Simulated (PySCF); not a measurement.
# C4H4ClNOS: a tour of settings

Which settings matter for C4H4ClNOS (`COc1cnc(Cl)s1`), and how do bad ones show?

Programs: PySCF 2.14.0, with density-fitted response routines of our own. Each step states its level of theory. These are calculated values for one molecule in the gas phase, unless marked as measured. Atoms count from 0, in the outputs and in this text.

## 1. The molecule as given

12 atoms, charge 0, multiplicity 1; geometry from: GFN2-xTB.

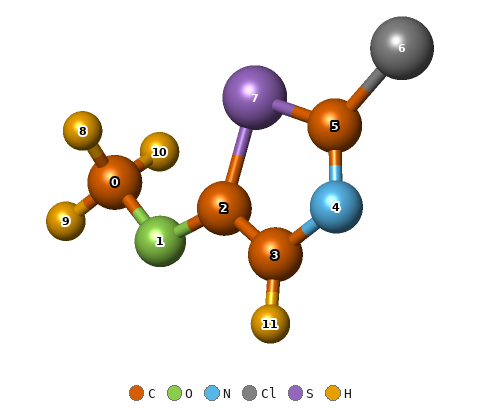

As it starts; carbon orange, oxygen green, nitrogen blue, chlorine grey, sulfur purple, hydrogen amber, atoms numbered; sticks join atoms by distance.

## 2. Shielding tensors: PBE0/pcSseg-1

What the job is given:

```
{"job": {"kind": "nmr", "xc": "PBE0", "basis": "pcSseg-1"}, "charge": 0, "multiplicity": 1}
C     -2.152914     0.389558     0.422199
O     -1.339308    -0.540485    -0.258785
C     -0.020280    -0.335982    -0.224550
C      0.926885    -1.122872    -0.816374
N      2.204831    -0.716378    -0.645425
C      2.289776     0.349865     0.052787
Cl     3.738794     1.120902     0.452527
S      0.744554     1.001341     0.600214
H     -1.910264     0.415188     1.489237
H     -3.177966     0.052523     0.283042
H     -2.031708     1.394622     0.005794
H      0.728798    -2.008968    -1.386692
```

Level: GIAO PBE0/pcSseg-1 NMR shielding, non-relativistic, gas phase.

Launch:

```console
$ OMP_NUM_THREADS=1 python probes_run.py task.json out
```

One launch serves the whole session: the jobs run in the order shown.

The log of the run:

```text
coarse grid: 12224 points
cycle   1  E = -1142.3457381539  dE =  1.643e+00  |g| = 6.023e-01  |ddm| = 3.569e+00
cycle   2  E = -1142.1773933750  dE =  1.683e-01  |g| = 1.080e+00  |ddm| = 1.369e+00
cycle   3  E = -1142.4179754926  dE = -2.406e-01  |g| = 1.123e-01  |ddm| = 9.976e-01
cycle   4  E = -1142.4199743232  dE = -1.999e-03  |g| = 7.025e-02  |ddm| = 1.706e-01
cycle   5  E = -1142.4211065832  dE = -1.132e-03  |g| = 1.177e-02  |ddm| = 6.580e-02
cycle   6  E = -1142.4211312847  dE = -2.470e-05  |g| = 5.442e-03  |ddm| = 1.454e-02
cycle   7  E = -1142.4211375745  dE = -6.290e-06  |g| = 1.862e-03  |ddm| = 6.497e-03
final grid: 112016 points
cycle   8  E = -1142.4796917806  dE = -2.690e-05  |g| = 1.039e-02  |ddm| = 2.507e-02
cycle   9  E = -1142.4796692980  dE =  2.248e-05  |g| = 1.473e-02  |ddm| = 1.756e-02
cycle  10  E = -1142.4797115462  dE = -4.225e-05  |g| = 2.021e-03  |ddm| = 1.216e-02
cycle  11  E = -1142.4797124456  dE = -8.994e-07  |g| = 5.307e-04  |ddm| = 2.269e-03
cycle  12  E = -1142.4797125021  dE = -5.653e-08  |g| = 1.611e-04  |ddm| = 5.297e-04
cycle  13  E = -1142.4797125080  dE = -5.910e-09  |g| = 3.590e-05  |ddm| = 1.783e-04
cycle  14  E = -1142.4797125083  dE = -3.042e-10  |g| = 1.331e-05  |ddm| = 5.119e-05
converged SCF energy = -1142.4797125083

GIAO shielding tensors (ppm)
atom      isotropic    diamagn.    paramagn.     s11        s22        s33       span
  0 C      124.406     246.303    -121.897     90.420    100.174    182.625     92.205
  1 O      237.687     395.691    -158.004    128.329    286.159    298.572    170.243
  2 C       15.091     259.260    -244.169    -35.409     26.846     53.836     89.245
  3 C       65.871     249.836    -183.965     12.920     68.718    115.974    103.053
  4 N      -88.794     329.556    -418.350   -356.121    -94.897    184.636    540.757
  5 C       42.173     261.432    -219.259    -33.421     65.084     94.855    128.276
  6 Cl     680.417    1144.626    -464.209    440.998    587.844   1012.410    571.412
  7 S      263.138    1057.088    -793.950     33.444    359.031    396.940    363.495
  8 H       27.946      29.346      -1.400     24.444     25.980     33.414      8.970
  9 H       27.347      27.735      -0.387     22.936     25.476     33.630     10.694
 10 H       27.938      29.334      -1.396     24.443     25.951     33.419      8.976
 11 H       24.741      30.098      -5.357     20.904     24.587     28.731      7.827
```

It took 20 s on 1 thread of Arm Neoverse V1, shared host; peak memory 0.84 GiB.

Shifts follow as δ = σ(reference) − σ, with reference shieldings (ppm) from runs at the same level and on the same kind of geometry: 1H TMS 31.72, 13C TMS 186.9, 15N NH3 267.7, 17O H2O 336.1, 33S CS2 504, 35Cl HCl 950. The references are single molecules in the gas phase, so shifts against H2O, NH3, PH3, H3PO4 or CFCl3 are not on the usual liquid scales and can be off by tens of ppm. Atoms listed in one row are averaged.

```csv
atoms,environment,σ (ppm),δ (ppm),δ scaled to CDCl3
C2,aromatic carbon bearing oxygen,15.1,171.8,161.4
C5,aromatic carbon bearing chlorine,42.2,144.8,135.0
C3,aromatic CH next to a ring nitrogen,65.9,121.1,116.2
C0,methyl carbon bonded to O,124.4,62.5,59.1
H11,hydrogen on an aromatic CH next to a ring nitrogen,24.74,6.98,6.68
"H8, H9, H10",hydrogen on a methyl carbon bonded to O,27.74,3.97,3.85
O1,ether oxygen,237.7,98.4,–
N4,pyridine-type nitrogen of an azole,-88.8,356.5,–
Cl6,chlorine bonded to C,680,269,–
S7,aromatic ring sulfur,263,241,–
```

The scaled column applies a straight-line fit of computed shieldings to shifts measured in CDCl3, with any fitted terms for Cl, Br or S neighbours (root-mean-square error 0.16 ppm for H, 1.9 ppm for C).

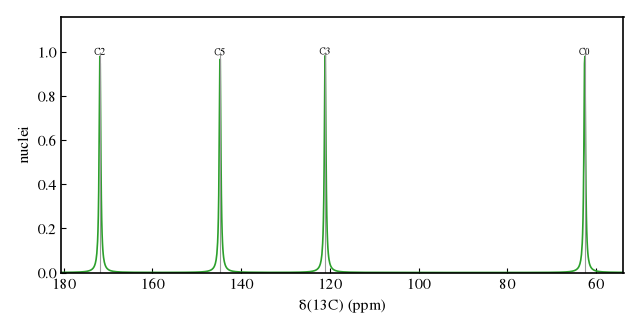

13C lines at the computed shifts, without couplings. Lines are broadened to a width of 0.44 ppm (Lorentzian).

The run also stored atomic charges by several schemes (e):

| atoms | Mulliken | IAO | Hirshfeld | ESP fit |
| --- | --- | --- | --- | --- |
| C0 | -0.05 | -0.21 | -0.03 | -0.02 |
| O1 | -0.44 | -0.30 | -0.10 | -0.30 |
| C2 | -0.06 | 0.04 | 0.04 | 0.16 |
| C3 | 0.16 | -0.13 | -0.05 | 0.03 |
| N4 | -0.35 | -0.26 | -0.18 | -0.41 |
| C5 | 0.02 | -0.06 | 0.03 | 0.19 |
| Cl6 | -0.03 | 0.03 | -0.01 | -0.02 |
| S7 | 0.24 | 0.24 | 0.09 | -0.04 |

Mulliken charges:

```
atom  value (e)
  C0      -0.05
  O1      -0.44
  C2      -0.06
  C3       0.16
  N4      -0.35
  C5       0.02
 Cl6      -0.03
  S7       0.24
  H8       0.13
  H9       0.14
 H10       0.13
 H11       0.11
```

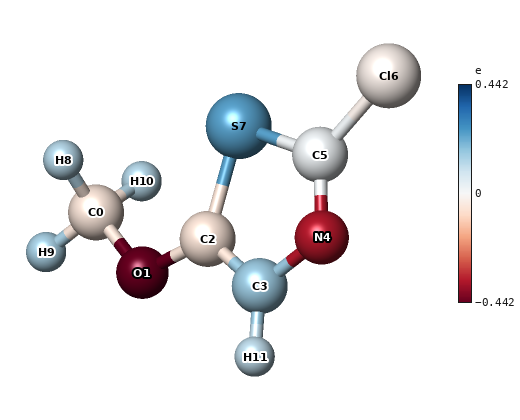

Mulliken charges, as colours on the atoms.

Mayer bond orders: C0–O1 0.89, O1–C2 1.02, C2–C3 1.50, C3–N4 1.27, N4–C5 1.67, C5–Cl6 1.02, C5–S7 1.03, S7–C2 1.13.

Ring of atoms C2, C3, N4, C5, S7: NICS(0) -12.2, NICS(1) -9.9, NICS(1)zz -21.1 ppm (means of both faces).

## 3. Ultraviolet spectrum: PBE0/def2-SVPD

Same as in step 2 but for these lines:

```diff
@@ -1,2 +1,2 @@
-{"job": {"kind": "nmr", "xc": "PBE0", "basis": "pcSseg-1"}, "charge": 0, "multiplicity": 1}
+{"job": {"kind": "uv", "xc": "PBE0", "basis": "def2-SVPD", "nstates": 6, "ntriplets": 2}, "charge": 0, "multiplicity": 1}
 C     -2.152914     0.389558     0.422199
```

Method: TDDFT PBE0/def2-SVPD, vertical, gas phase, core orbitals frozen in the response.

The log of the run:

```text
coarse grid: 12224 points
cycle   1  E = -1141.9085279484  dE =  1.571e+00  |g| = 5.693e-01  |ddm| = 7.464e+00
cycle   2  E = -1141.7451738660  dE =  1.634e-01  |g| = 1.039e+00  |ddm| = 3.267e+00
cycle   3  E = -1141.9766643210  dE = -2.315e-01  |g| = 1.066e-01  |ddm| = 2.430e+00
cycle   4  E = -1141.9785189487  dE = -1.855e-03  |g| = 6.714e-02  |ddm| = 3.748e-01
cycle   5  E = -1141.9796017933  dE = -1.083e-03  |g| = 1.136e-02  |ddm| = 1.857e-01
cycle   6  E = -1141.9796261574  dE = -2.436e-05  |g| = 5.453e-03  |ddm| = 4.291e-02
cycle   7  E = -1141.9796332551  dE = -7.098e-06  |g| = 1.546e-03  |ddm| = 1.524e-02
final grid: 112016 points
cycle   8  E = -1142.1042945436  dE = -2.241e-05  |g| = 9.783e-03  |ddm| = 1.055e-01
cycle   9  E = -1142.1042696077  dE =  2.494e-05  |g| = 1.434e-02  |ddm| = 4.113e-02
cycle  10  E = -1142.1043146685  dE = -4.506e-05  |g| = 2.167e-03  |ddm| = 3.114e-02
cycle  11  E = -1142.1043158417  dE = -1.173e-06  |g| = 3.908e-04  |ddm| = 6.202e-03
cycle  12  E = -1142.1043158725  dE = -3.073e-08  |g| = 1.244e-04  |ddm| = 1.371e-03
cycle  13  E = -1142.1043158761  dE = -3.597e-09  |g| = 3.472e-05  |ddm| = 3.723e-04
cycle  14  E = -1142.1043158764  dE = -3.006e-10  |g| = 1.413e-05  |ddm| = 1.014e-04
converged SCF energy = -1142.1043158764

Static polarisability (au): isotropic 90.798, principal 57.974 89.342 125.077

Singlet excitations
state   eV       nm        f      main configurations
  1   4.7395    261.6   0.00004   H->L+1 0.99
  2   4.9140    252.3   0.18525   H->L 0.96
  3   5.7417    215.9   0.00574   H->L+2 0.53, H-1->L 0.40
  4   5.7910    214.1   0.00144   H-1->L 0.58, H->L+2 0.38
  5   6.1073    203.0   0.00179   H->L+3 0.79, H->L+5 0.12
  6   6.3031    196.7   0.00525   H-2->L 0.51, H->L+4 0.41

Triplet excitations (Tamm-Dancoff, eV): 3.3308 4.4720
```

It took 29 s on 1 thread of Arm Neoverse V1, shared host; peak memory 0.86 GiB.

Frontier orbitals and where they lie:

```
orbital     eV                       atoms
 HOMO−3  -9.48    Cl6 78 %, C5 8 %, S7 5 %
 HOMO−2  -8.49    S7 55 %, N4 16 %, C5 9 %
 HOMO−1  -8.36    N4 60 %, S7 13 %, C5 9 %
   HOMO  -6.51   C3 22 %, C2 17 %, O1 16 %
   LUMO  -0.86   S7 23 %, C5 22 %, N4 18 %
 LUMO+1  -0.37  S7 45 %, C5 14 %, Cl6 10 %
 LUMO+2   0.32  S7 36 %, C0 14 %, Cl6 11 %
```

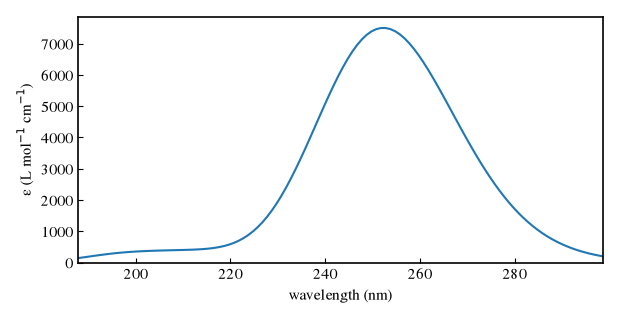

Absorption spectrum: each of the 6 states is a Gaussian band of 0.4 eV half-width at 1/e. Beyond the last state computed it falls off for lack of states.

Ground-state properties from the same run:

```csv
property,computed
dipole moment (D),3.71
polarisability (Å³),13.45
HOMO–LUMO gap (eV),5.65
−ε(HOMO) (eV),6.51
```

## 4. TDDFT and polarisability: LDA/pcX-1

Same as in step 3 but for these lines:

```diff
@@ -1,2 +1,2 @@
-{"job": {"kind": "uv", "xc": "PBE0", "basis": "def2-SVPD", "nstates": 6, "ntriplets": 2}, "charge": 0, "multiplicity": 1}
+{"job": {"kind": "uv", "xc": "LDA", "basis": "pcX-1", "nstates": 3, "ntriplets": 0, "tda": false, "scf": {"guess": "random", "max_cycle": 90}}, "charge": 0, "multiplicity": 1}
 C     -2.152914     0.389558     0.422199
```

Method: LDA/pcX-1.

The log of the run:

```text
KeyError: 'Element h (Z=1) not found in basis pcX-1 version 1'
```

Run time: 0.03 s. Hardware: 1 thread of Arm Neoverse V1, shared host.

Diagnosis: The basis pcX-1 has no functions for an element of the molecule, so the input was refused before any integral. Cure: choose a basis that covers all elements.

[end of part 1 of 2]
